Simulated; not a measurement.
**CS2 (carbon disulfide): B3LYP/6-31G(d) (Cartesian functions)**

What is the electronic atomisation energy of CS2 (carbon disulfide) at B3LYP/6-31G* (Cartesian functions)? 

The calculation is run with an electronic-structure code.

33 further runs of the same task are left out: 33 set aside as unsound or not needed.

**1. Starting point**

The species is CS2 (3 atoms), meant as a singlet with charge 0. SMILES: `S=C=S`. The shape is that of a PBE0-D4/def2-TZVP optimisation.

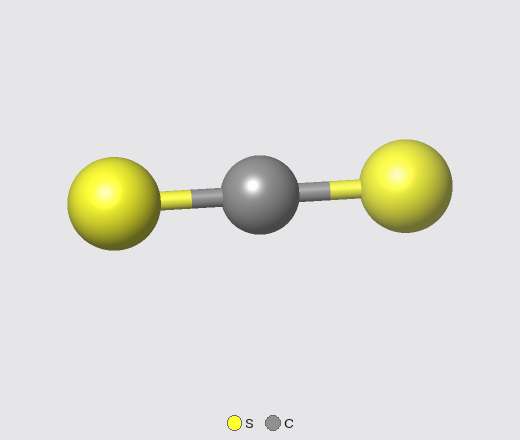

The structure, seen from a chosen angle (sulfur yellow, carbon grey).

**2. The energy at B3LYP/6-31G(d) (Cartesian functions)**

molecule.yaml reads:

```yaml
basis:
  gaussian:
    orbitals: "6-31G*"
crystal:
  periodic: [false, false, false]
  atoms:
    - symbol: S
      position_ang: [1.357000, -0.156000, 0.729100]
    - symbol: C
      position_ang: [-0.000000, -0.000000, -0.000000]
    - symbol: S
      position_ang: [-1.357000, 0.156000, -0.729100]
total_charge: 0
magnetization:
  spin_polarized: false
  initial_magnetization: 0
hamiltonian:
  xc: {name: B3LYP}
accuracy: high
output:
  orbitals: {seedname: orbitals}
```

Command:

```console
$ dft run molecule.yaml --threads 1 --pin off --max-ram 3480MiB --events-out events.jsonl --progress --plain --runs-dir runs
```

The program printed:

```text
Warning: RAYON_NUM_THREADS=1 ignored (pool sized by the plan → 1); use --threads N
Functional definition: B3LYP
  name "B3LYP"
  parameter a0 = 0.2
  parameter ax = 0.72
  parameter ac = 0.81
  exchange = (1 - a0 - ax)*slater_x + ax*b88_x + a0*exact_x
  correlation = (1 - ac)*vwn_rpa_c + ac*lyp_c
936 factors; integrals over basis functions are off by at most 3.5e-9 eV
mean field evaluation 1: about -22706.3515 eV, gradient 2.2e1 eV
mean field evaluation 2: about -22703.2226 eV, gradient 4.0e1 eV
mean field evaluation 4: about -22707.5255 eV, gradient 6.6e-1 eV
mean field evaluation 8: about -22707.5869 eV, gradient 5.2e-3 eV
mean field evaluation 16: about -22707.5869 eV, gradient 3.1e-7 eV
mean field -22707.58686532 eV, -834.4884255452 hartree, gradient 2.9e-9 eV, S^2 0.000000; 0 other end points of the search recorded, 0 dependent functions left out
reference -22707.58689539 eV, -834.4884266502 hartree; 19, 19 occupied and 34, 34 virtual orbitals, 936 factors
Total energy: -22707.58689539 eV, -834.4884266502 hartree
```

It took 2.7 s on 1 thread of Arm Neoverse V1, shared host; peak memory 0.13 GiB.

**3. The C atom at the same level**

in.yaml reads:

```yaml
crystal:
  periodic: [false, false, false]
  atoms:
    - symbol: C
      position_ang: [0.000000, 0.000000, 0.000000]
basis:
  gaussian:
    orbitals: "6-31G*"
magnetization:
  spin_polarized: true
  initial_magnetization: 2
hamiltonian:
  xc: {name: B3LYP}
accuracy: high
```

Run the same way, it converges to -37.84628 Eh (log not shown).

**4. The S atom**

input.yaml reads:

```yaml
crystal:
  periodic: [false, false, false]
  atoms:
    - symbol: S
      position_ang: [0.000000, 0.000000, 0.000000]
basis:
  gaussian: {orbitals: "6-31G*"}
total_charge: 0
magnetization: {spin_polarized: true, initial_magnetization: 2}
hamiltonian: {xc: {name: B3LYP}}
accuracy: high
```

Command:

```console
$ dft run input.yaml --threads 1 --pin off --max-ram 3480MiB --events-out events.jsonl --progress --plain --runs-dir runs
```

The program printed (excerpt; [...] marks lines left out):

```text
Warning: RAYON_NUM_THREADS=1 ignored (pool sized by the plan → 1); use --threads N
[... 7 set-up lines as earlier in the session ...]
142 factors; integrals over basis functions are off by at most 2.9e-9 eV
mean field evaluation 1: about -10832.9175 eV, gradient 3.2e0 eV
mean field evaluation 2: about -10832.9780 eV, gradient 1.3e0 eV
mean field evaluation 4: about -10832.9881 eV, gradient 2.9e-1 eV
mean field evaluation 8: about -10832.9887 eV, gradient 4.3e-4 eV
mean field -10832.98870128 eV, -398.1049919087 hartree, gradient 5.7e-8 eV, S^2 2.002153; 0 other end points of the search recorded, 0 dependent functions left out
reference -10832.98872352 eV, -398.1049927257 hartree; 9, 7 occupied and 10, 12 virtual orbitals, 142 factors
Total energy: -10832.98872352 eV, -398.1049927257 hartree
```

It took 0.56 s on 1 thread of Arm Neoverse V1, shared host.

**5. What came out**

Level: B3LYP/6-31G* (Cartesian functions).

| quantity | value |
| --- | --- |
| molecule: total energy | -834.48843 Eh |
| molecule: HOMO energy | -7.55 eV |
| molecule: LUMO energy | -1.96 eV |
| molecule: HOMO–LUMO gap | 5.59 eV |
| C atom: total energy | -37.84628 Eh |
| C atom: ⟨S²⟩ | 2.002 |
| S atom: total energy | -398.10499 Eh |
| S atom: ⟨S²⟩ | 2.002 |
| electronic atomisation energy | 11.760 eV |

In words: Taking the molecule apart into free atoms costs 11.76 eV (1135 kJ/mol), before zero-point energy and without spin-orbit coupling.
